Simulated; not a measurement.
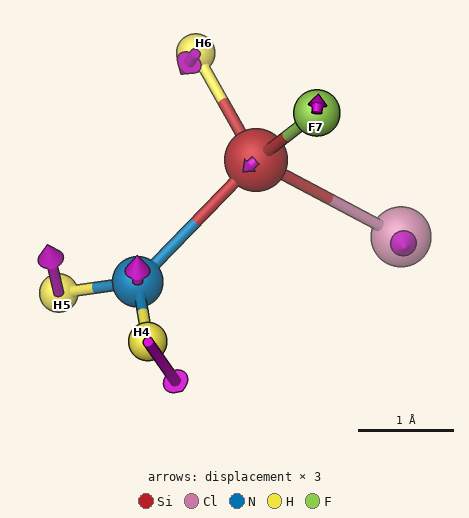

A relaxation of SiNH$_{3}$ClF. The starting structure is drawn; purple arrows show the displacements, magnified 3 times. The two geometries are superimposed by the best rigid fit.

Style: ball-and-stick. Shown from a free direction.

The run prepares the start of a later molecular dynamics calculation, from a guessed geometry.

Method: RKS PBE-D4/def2-SVP.

Input file:
```yaml
crystal:
  periodic: [false, false, false]
  atoms:
    - { symbol: Si, position_ang: [0.0, 0.0, 0.0] }
    - { symbol: Cl, position_ang: [0.0, 0.0, 2.13] }
    - { symbol: "N", position_ang: [1.7163, 0.0, -0.6061] }
    - { symbol: H, position_ang: [2.2145, -0.918, -0.7868] }
    - { symbol: H, position_ang: [2.2175, 0.918, -0.7783] }
    - { symbol: H, position_ang: [-0.6877, 1.1914, -0.4862] }
    - { symbol: F, position_ang: [-0.7489, -1.2974, -0.5295] }
basis:
  gaussian: { orbitals: def2-SVP }
hamiltonian:
  xc: pbe
  dispersion: d4
relax:
  f_tol: 0.02
  max_steps: 40
```

Command:
```bash
dft run input.yaml --threads 2 --pin off --max-ram 3072MiB --backend cpu --events-out ev --progress --plain --runs-dir out
```

**Which element moves most?**

Hydrogen: up to 0.40 Å, against 0.18 Å for chlorine.

**What happened in the run?**

The largest move after the best rigid fit is that of H4, 0.40 Å. Largest moves by element: H 0.40 Å, Cl 0.18 Å, N 0.13 Å, F 0.07 Å, Si 0.07 Å. Some distances before and after: Si1–N3 1.820 → 1.711 Å, Si1–Cl2 2.130 → 2.079 Å, Si1–F7 1.589 → 1.632 Å, N3–H4 1.060 → 1.022 Å. Bond angles that change, for instance: H4–N3–H5 120.0° → 112.0°, Cl2–Si1–F7 109.5° → 104.1°, Cl2–Si1–N3 109.5° → 113.9°. The energy falls by 0.371 eV in 13 accepted moves (14 points after the start). Largest force component: 3.5 eV/Å at the start, 0.015 eV/Å at the end. The line search rejected the trial step at point 6 of the run, counted from 0. The forces were under the threshold at step 12 (counted from 0), but the run went on from there.

The PBE-D4/def2-SVP relaxation behind this (7 atoms in its input) took 15 s on 2 threads of Intel Xeon at 2.6 GHz (Ice Lake), with a peak memory of 0.16 GiB. The host was shared with other jobs. The program was a development build.
